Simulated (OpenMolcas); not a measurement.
**GaHClF (SMILES [F][GaH][Cl]) at HF/aug-pcseg-2 (Cholesky decomposition)**

Aim: the vertical ionisation energy of GaHClF at HF/aug-pcseg-2 (Cholesky decomposition), from 2 runs. 

The results are computed with OpenMolcas 26.06.

5 further runs of the same task are left out: 3 that didn't finish, 2 set aside as unsound or not needed.

## Step 1: The system as given

GaHClF has 4 atoms, charge 0, and is taken as a singlet. SMILES: `[F][GaH][Cl]`. The shape is that of a PBE0-D4/def2-TZVP optimisation.

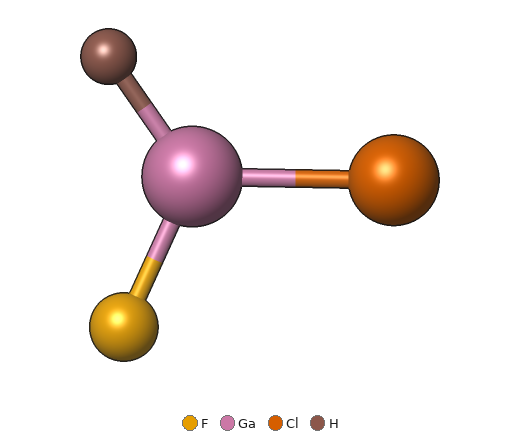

The structure, seen from a chosen angle (fluorine amber, gallium pink, chlorine orange, hydrogen brown).

## Step 2: A single-point energy at HF/aug-pcseg-2 (Cholesky decomposition)

Input file mol.xyz:

```xyz
4

F     -1.686800     0.040400     0.266300
Ga     0.024200     0.133600    -0.059000
Cl     1.066200    -1.658900     0.391700
H      0.652000     1.424600    -0.619400
```

Input file run.input:

```
&GATEWAY
 BasLib = $CurrDir
 Coord = mol.xyz
 Basis = aug-pcseg-2
 Group = Full

&SEWARD
 Low

&SCF
 PrOrbitals = 1 1
```

The basis set aug-pcseg-2 is read from a file made from the Basis Set Exchange's data (not shown).

Started as:

```
export MOLCAS_MEM=1860
pymolcas run.input > run.log
```

Standard output:

```text
--- Start Module: gateway ---
[...]
--- Stop Module: gateway /rc=_RC_ALL_IS_WELL_ ---
--- Start Module: seward ---
[...]
      Basis functions          178
--- Stop Module: seward /rc=_RC_ALL_IS_WELL_ ---
[...]
--- Start Module: scf ---
[...]
       Convergence after  11 Iterations
[...]
::    Total SCF energy                              -2482.9342049596
[...]
      Total spin, S                                     0.0000000000
[...]
      Total electronic charge=   58.000000
      Total            charge=   -0.000000
[...]
      Dipole Moment (debye):
      Origin of the operator (angstrom)=    0.0610   -0.3761    0.1135
                   X=  1.4509E+00               Y=  1.6383E+00               Z= -8.2280E-01           Total=  2.3380E+00
      Quadrupole Moment (debye*angstrom):
[...]
--- Stop Module: scf /rc=_RC_ALL_IS_WELL_ ---
[...]
```

It took 23 s on 1 thread of Arm Neoverse V1, shared host; peak memory 0.26 GiB.

## Step 3: The doublet cation at the same level

mol.xyz is that of step 2.

Input file run.inp:

```
* ClFGaH Hartree-Fock

&GATEWAY
 BasLib=$CurrDir
 Coord=mol.xyz
 Basis=aug-pcseg-2
 Group=Full

&SEWARD
 Low

&SCF
 UHF
 Charge=1
 Spin=2
 PrOrbitals=1 1
```

The basis set aug-pcseg-2 is read from a file made from the Basis Set Exchange's data (not shown).

Started as:

```
export MOLCAS_MEM=1860
pymolcas run.inp > run.log
```

Standard output:

```text
--- Start Module: gateway ---
[...]
--- Stop Module: gateway /rc=_RC_ALL_IS_WELL_ ---
--- Start Module: seward ---
[...]
      Basis functions          178
--- Stop Module: seward /rc=_RC_ALL_IS_WELL_ ---
[...]
--- Start Module: scf ---
[...]
       Convergence after  23 Iterations
[...]
::    Total SCF energy                              -2482.5277798630
[...]
      Total spin, S                                     0.5054459194
[...]
      Total electronic charge=   57.000000
      Total            charge=    1.000000
[...]
      Dipole Moment (debye):
      Origin of the operator (angstrom)=    0.0610   -0.3761    0.1135
                   X=  4.9522E+00               Y= -2.1370E+00               Z= -9.7031E-02           Total=  5.3945E+00
      Center of Charge (angstrom)
[...]
--- Stop Module: scf /rc=_RC_ALL_IS_WELL_ ---
[...]
```

Run time: 55 s. Hardware: 1 thread of Arm Neoverse V1, shared host; peak memory 0.26 GiB.

## Step 4: Outcome

Level: HF/aug-pcseg-2 (Cholesky decomposition).

```
                                          quantity           value
                      singlet GaHClF: total energy  -2482.93420 Eh
                       singlet GaHClF: HOMO energy       -12.73 eV
                       singlet GaHClF: LUMO energy         0.49 eV
                     singlet GaHClF: HOMO–LUMO gap        13.22 eV
                      doublet cation: total energy  -2482.52778 Eh
doublet cation: HOMO energy (highest over α and β)       -19.41 eV
 doublet cation: LUMO energy (lowest over α and β)        -9.54 eV
                              doublet cation: ⟨S²⟩           0.761
vertical ionisation energy (to the doublet cation)       11.059 eV
```

What this shows: Removing an electron at fixed nuclei costs 11.06 eV (1067 kJ/mol). −ε(HOMO) before ionisation, 12.73 eV, is 1.68 eV above this ionisation energy.
